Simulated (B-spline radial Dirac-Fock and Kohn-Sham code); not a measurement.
Neutral darmstadtium. Method: Dirac partial waves in the static Dirac–Fock field with Furness–McCarthy exchange, no polarisation or absorption (computed with a B-spline radial code).

Predict the main features of the following plot. Differential cross section for elastic electron scattering and the Sherman function against angle at 200 eV, computed at the marked angles.

At 200 eV the cross section is 74.0 bohr²/sr at 0°, 0.86 at 90° and 5.2 at 180°, with minima near 70°, 110° and 150°; among the marked angles the Sherman function is largest in size at 60° (0.84), though it can peak far more sharply between them at a deep minimum; the integral is 15.6 bohr².

The computed plot:

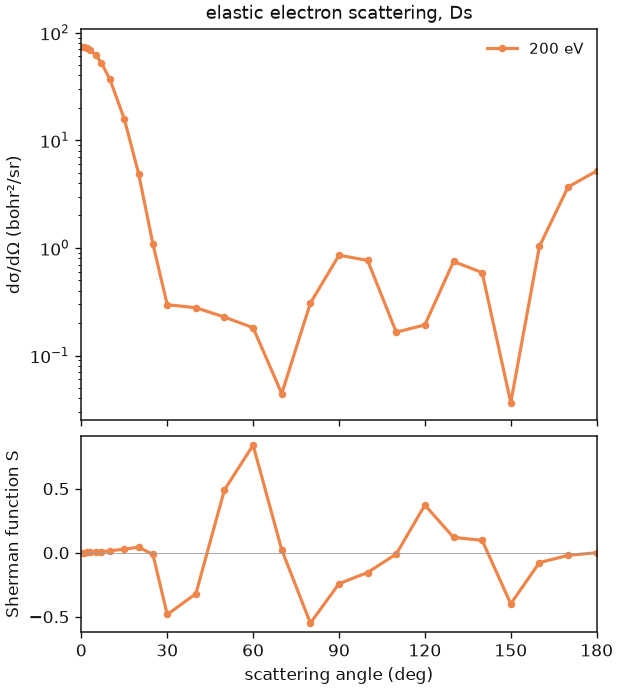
